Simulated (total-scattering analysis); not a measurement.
# Liquid B₂O₃: partial g(r) and coordination numbers

Liquid B₂O₃ at 1720 K, in a periodic box of 70 atoms; ab initio molecular dynamics, DFT, PBE, plane waves, PAW, Nose-Hoover chain, no spin, fixed volume, run in the unnamed code. The density is 1.55 g/cm³, the mean pressure −2.1 GPa. All curves are averages over 0.6 ps. That is long enough for bond lengths and angles, too short for slow changes of the network. It starts from the last frame of a classical run.

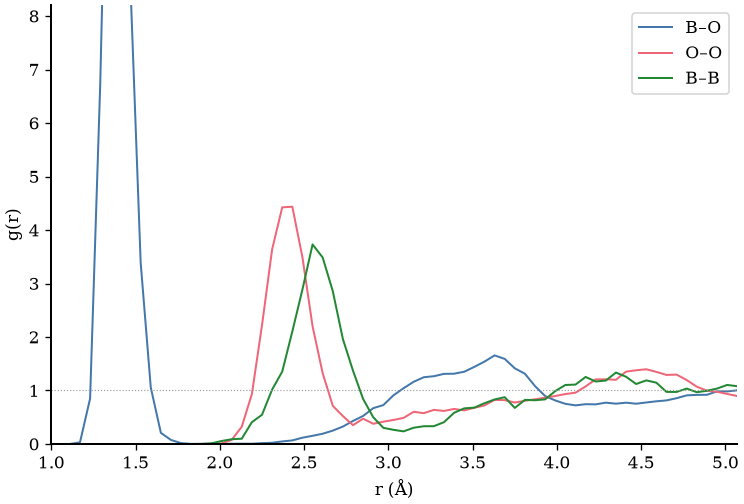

The first peak of B–O runs out of the frame, up to g = 15. The B–O curve has its first peak at 1.38 Å and its first minimum at 1.78 Å. Counting up to there gives 3.00 O atoms around each B. The count from the other side follows from the composition: 3.00 × 0.400/0.600 = 2.00 B around each O. Between this shell and the next g(r) falls nearly to zero, so the count doesn't depend on the exact end. O–O and B–B pairs mostly aren't bonded: their first peaks are distances between second neighbours. Where g is still large at the end of a shell, the count depends much on where that end is set.

```
pair a–b  first peak (Å)  end of the first shell (Å)  g there  b around a  a around b
     B–O            1.38                        1.78     0.04        3.00        2.00
     O–O            2.40                        2.88     0.41        4.37        4.37
     B–B            2.57                        3.10     0.26        3.15        3.15
```

Values given without a source come from calculations.

The run (unnamed code, dynamics of 811 steps, PBE, B2O3, 70 atoms, k-mesh 1×1×1, cutoff 420 eV) took 54 min on 4 threads of Arm Neoverse V2, shared host.
